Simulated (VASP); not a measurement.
# Au(110), layer by layer

A slab of 9 layers with Au(110) faces, relaxed. Computed with PBE in VASP (a plane-wave cutoff of 320 eV and 7 × 10 × 1 k-points). The curves give the density of states an atom of a layer. Energies come in steps of 0.2 eV.

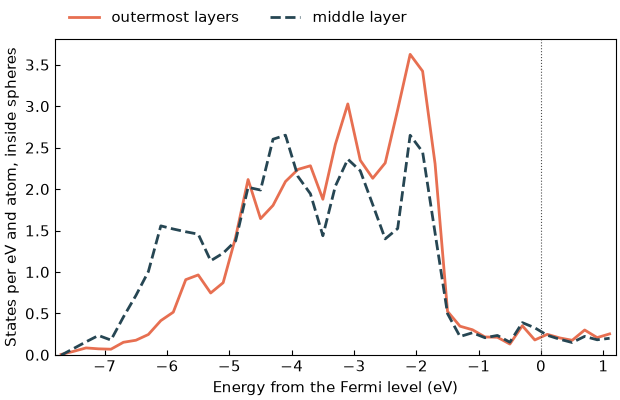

The filled d states are spread less widely at the surface: their standard deviation is 1.1 eV there and 1.4 eV in the middle. The centre of the filled d band lies 0.5 eV higher in the outermost layers. The clean Au(110) surface reconstructs in reality, which this small cell leaves out. Spin–orbit coupling is left out.

The run (VASP, SCF, PBE, Au, 9 atoms, k-mesh 7×10×1, cutoff 320 eV) took 59 s on 4 MPI ranks of Intel Xeon Platinum 8488C (Sapphire Rapids), shared host.
